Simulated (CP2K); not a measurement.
**C5H8O (2,3-dihydro-5-methylfuran) at DFTB2**

Aim: the vertical ionisation energy of C5H8O (2,3-dihydro-5-methylfuran) at DFTB2, from 2 runs. 

The calculation is run with CP2K 2026.2.

3 further runs of the same task are left out: 1 that didn't finish, 2 set aside as unsound or not needed.

## Step 1: Starting point

C5H8O has 14 atoms, charge 0, and is taken as a singlet. As SMILES, `CC1=CCCO1`. The shape is that of a GFN2-xTB optimisation.

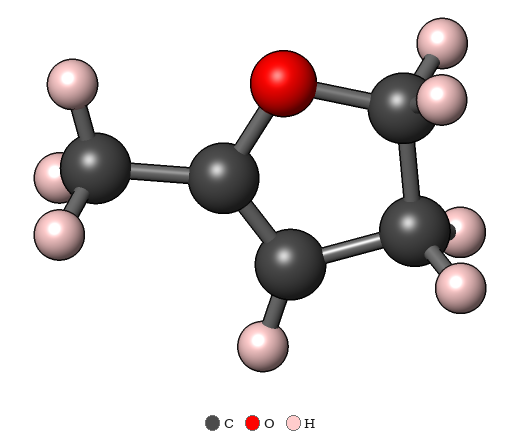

Viewed from a chosen angle; carbon dark grey, oxygen red, hydrogen pink.

## Step 2: Energy and forces at DFTB2

The input, molecule.xyz:

```xyz
14

C     -0.852790     0.412820     1.973440
C     -0.267780     0.122290     0.633460
C      0.473140    -0.899190     0.217240
C      0.809900    -0.722320    -1.237110
C      0.108060     0.614360    -1.545360
O     -0.525240     1.047880    -0.343640
H     -0.068940     0.483030     2.724550
H     -1.539490    -0.377990     2.269130
H     -1.391560     1.354780     1.929550
H      0.796860    -1.736510     0.801430
H      1.888240    -0.666390    -1.402500
H      0.419850    -1.540010    -1.847810
H      0.811960     1.392940    -1.856090
H     -0.662220     0.514300    -2.316270
```

The input, calc.inp:

```
&GLOBAL
   PROJECT_NAME calc
   RUN_TYPE ENERGY_FORCE
   PRINT_LEVEL MEDIUM
&END
&FORCE_EVAL
   METHOD QS
   &DFT
      CHARGE 0
      MULTIPLICITY 1
      &QS
         METHOD DFTB
         EPS_DEFAULT 1.0E-10
         &DFTB
            SELF_CONSISTENT T
            &PARAMETER
               PARAM_FILE_PATH DFTB/scc
               PARAM_FILE_NAME scc_parameter
               UFF_FORCE_FIELD uff_table
            &END
         &END
      &END
      &POISSON
         PERIODIC NONE
         POISSON_SOLVER ANALYTIC
      &END
      &SCF
         SCF_GUESS ATOMIC
         EPS_SCF 1.0E-06
         MAX_SCF 50
         &OT ON
            MINIMIZER DIIS
            PRECONDITIONER FULL_SINGLE_INVERSE
         &END
         &OUTER_SCF
            EPS_SCF 1.0E-06
            MAX_SCF 10
         &END
      &END
      &PRINT
         &MOMENTS
            PERIODIC F
            REFERENCE COM
            MAX_MOMENT 1
         &END
         &MO_CUBES
            NLUMO 1
            NHOMO -1
            WRITE_CUBE F
         &END
         &HIRSHFELD OFF
         &END
      &END
   &END
   &SUBSYS
      &CELL
         ABC [angstrom] 19.4 19.1 21
         PERIODIC NONE
      &END
      &TOPOLOGY
         COORD_FILE_NAME molecule.xyz
         COORD_FILE_FORMAT XYZ
         &CENTER_COORDINATES
         &END
      &END
   &END
   &PRINT
      &FORCES ON
      &END
   &END
&END
```

Started as:

```sh
$ OMP_NUM_THREADS=1 cp2k.psmp -i calc.inp > calc.out 2>&1
```

What it wrote:

```text
CP2K| version string:                                       CP2K version 2026.2
[...]
 GLOBAL| Method name                                                        CP2K
[...]
 GLOBAL| Run type                                                   ENERGY_FORCE
[...]
                             - Atoms:                                         14
[...]
                             - Spherical basis functions:                     32
[...]
 Number of electrons:                                                         34
[...]
     1 OT DIIS     0.80E-01    0.0     0.20379067       -10.8041529235 -1.08E+01
[...]
    35 OT DIIS     0.80E-01    0.0     0.00000083       -14.9044957230 -4.77E-11
  *** SCF run converged in    35 steps ***
[...]
 TB_DIPOLE| Moment [Debye]          0.13881146      -0.21088590      -0.03051777
 TB_DIPOLE| Derivative [a.u.]       0.00000000       0.00000000       0.00000000
 *** WARNING in qs_scf_post_tb.F:608 :: Printing of MO cube files not ***
 *** implemented for TB methods.                                      ***
 ENERGY| Total FORCE_EVAL ( QS ) energy [hartree]            -14.904495722995012
 FORCES| Atomic forces [hartree/bohr]
 FORCES|   Atom     x               y               z               |f|
 FORCES|      1  4.78384825E-03 -2.00168797E-03 -1.23430902E-02   1.33881975E-02
 FORCES|      2 -1.55117350E-02  1.43407530E-02  2.24927873E-02   3.08576830E-02
 FORCES|      3  1.54231241E-02 -1.49285814E-02 -2.11273863E-02   3.01181300E-02
 FORCES|      4 -1.40764222E-02  1.63757552E-02  1.40047240E-02   2.57379742E-02
 FORCES|      5  1.45492270E-02 -2.06580893E-02 -6.98682949E-03   2.62155001E-02
 FORCES|      6 -1.33931745E-02  1.70661877E-02  1.00944098E-02   2.39275781E-02
 FORCES|      7  3.57923158E-03  6.71799271E-04  5.84924886E-03   6.89027758E-03
 FORCES|      8 -4.33868120E-03 -3.92368714E-03  3.30384409E-03   6.71824836E-03
 FORCES|      9 -3.39237227E-03  4.67739192E-03  2.24963350E-03   6.20056737E-03
 FORCES|     10  4.14281826E-03 -1.15452094E-02  9.08533663E-03   1.52642767E-02
 FORCES|     11  9.37776586E-03 -2.43495455E-04 -3.38082018E-03   9.97154590E-03
 FORCES|     12 -1.92332182E-03 -6.96186293E-03 -6.79991323E-03   9.91995576E-03
 FORCES|     13  7.06862100E-03  7.55294230E-03 -6.12876598E-03   1.20238976E-02
[...]
```

It took 0.56 s on 1 thread of Arm Neoverse V1, shared host.

## Step 3: The doublet cation

molecule.xyz is that of step 2.

The input, calc.inp:

```
&GLOBAL
   PROJECT calc
   RUN_TYPE ENERGY_FORCE
   PRINT_LEVEL MEDIUM
&END GLOBAL
&FORCE_EVAL
   METHOD QUICKSTEP
   &DFT
      CHARGE 1
      MULTIPLICITY 2
      UKS T
      &QS
         METHOD DFTB
         EPS_DEFAULT 1.0E-10
         &DFTB
            SELF_CONSISTENT T
            &PARAMETER
               PARAM_FILE_PATH DFTB/scc
               PARAM_FILE_NAME scc_parameter
               UFF_FORCE_FIELD uff_table
            &END PARAMETER
         &END DFTB
      &END QS
      &POISSON
         PERIODIC NONE
         POISSON_SOLVER ANALYTIC
      &END POISSON
      &SCF
         SCF_GUESS ATOMIC
         EPS_SCF 1.0E-06
         MAX_SCF 40
         &OT
            MINIMIZER CG
            PRECONDITIONER FULL_SINGLE_INVERSE
         &END OT
         &OUTER_SCF
            EPS_SCF 1.0E-06
            MAX_SCF 5
         &END OUTER_SCF
      &END SCF
      &PRINT
         &MOMENTS
            PERIODIC F
            REFERENCE COM
            MAX_MOMENT 1
         &END MOMENTS
         &MO_CUBES
            NLUMO 1
            NHOMO -1
            WRITE_CUBE F
         &END MO_CUBES
         &HIRSHFELD OFF
         &END HIRSHFELD
      &END PRINT
   &END DFT
   &SUBSYS
      &CELL
         ABC 19.4 19.1 21
         PERIODIC NONE
      &END CELL
      &TOPOLOGY
         COORD_FILE_NAME molecule.xyz
         COORD_FILE_FORMAT XYZ
         &CENTER_COORDINATES
         &END CENTER_COORDINATES
      &END TOPOLOGY
   &END SUBSYS
   &PRINT
      &FORCES ON
      &END FORCES
   &END PRINT
&END FORCE_EVAL
```

Started as:

```sh
$ OMP_NUM_THREADS=1 cp2k.psmp calc.inp > calc.out
```

What it wrote:

```text
CP2K| version string:                                       CP2K version 2026.2
[...]
 GLOBAL| Method name                                                        CP2K
[...]
 GLOBAL| Run type                                                   ENERGY_FORCE
[...]
                             - Atoms:                                         14
[...]
                             - Spherical basis functions:                     32
[...]
 Number of electrons:                                                         17
[...]
     1 OT CG       0.80E-01    0.0     0.10671846       -10.7267045953 -1.07E+01
[...]
    40 OT CG       0.23E+00    0.0     0.00000094       -14.5925028017 -1.19E-10
  *** SCF run converged in    40 steps ***
[...]
 TB_DIPOLE| Moment [Debye]          0.99473436      -1.32155369      -0.65718585
 TB_DIPOLE| Derivative [a.u.]       0.00000000       0.00000000       0.00000000
 *** WARNING in qs_scf_post_tb.F:608 :: Printing of MO cube files not ***
 *** implemented for TB methods.                                      ***
 ENERGY| Total FORCE_EVAL ( QS ) energy [hartree]            -14.592502801736607
 FORCES| Atomic forces [hartree/bohr]
 FORCES|   Atom     x               y               z               |f|
 FORCES|      1  5.60155116E-03 -2.78150419E-04 -1.79414790E-02   1.87976438E-02
 FORCES|      2 -5.90449703E-02  8.00798011E-02  3.54526779E-02   1.05621851E-01
 FORCES|      3  4.79297729E-02 -4.87077591E-02 -6.14815017E-02   9.19221626E-02
 FORCES|      4 -2.37529296E-02  2.47401288E-02  3.01295675E-02   4.56515770E-02
 FORCES|      5  1.46786511E-02 -2.08483572E-02 -7.84321285E-03   2.66764462E-02
 FORCES|      6  4.91654410E-03 -1.86020389E-02  2.08987811E-02   2.84071700E-02
 FORCES|      7  4.72573191E-03 -7.35314956E-04  5.00687241E-03   6.92401628E-03
 FORCES|      8 -3.29702595E-03 -5.38931361E-03  2.42265158E-03   6.76641131E-03
 FORCES|      9 -2.97797147E-03  4.24495817E-03  1.59129389E-03   5.42403910E-03
 FORCES|     10  4.52314926E-03 -1.29954334E-02  1.07683513E-02   1.74727662E-02
 FORCES|     11  9.96712093E-03 -2.07356585E-03 -1.92199809E-03   1.03603693E-02
 FORCES|     12 -1.32358636E-03 -8.71267536E-03 -5.33006950E-03   1.02991375E-02
 FORCES|     13  4.82229785E-03  8.08836069E-03 -4.04389584E-03   1.02483769E-02
[...]
```

Run time: 1.3 s. Hardware: 1 thread of Arm Neoverse V1, shared host.

## Step 4: What came out

At DFTB2:

| quantity | value |
| --- | --- |
| singlet C5H8O: total energy | -14.90450 Eh |
| singlet C5H8O: dipole moment (from atomic charges alone) | 0.25 D |
| singlet C5H8O: largest force on an atom | 1.587 eV/Å |
| doublet cation: total energy | -14.59250 Eh |
| doublet cation: largest force on an atom | 5.431 eV/Å |
| vertical ionisation energy (to the doublet cation) | 8.490 eV |

In words: Removing an electron at fixed nuclei costs 8.49 eV (819 kJ/mol). The largest force (singlet C5H8O) is 1.59 eV/Å: the shape isn't a stationary point for this species at this level. The dipole (singlet C5H8O) comes from point charges on the atoms alone, without atomic dipoles, so it is partial.
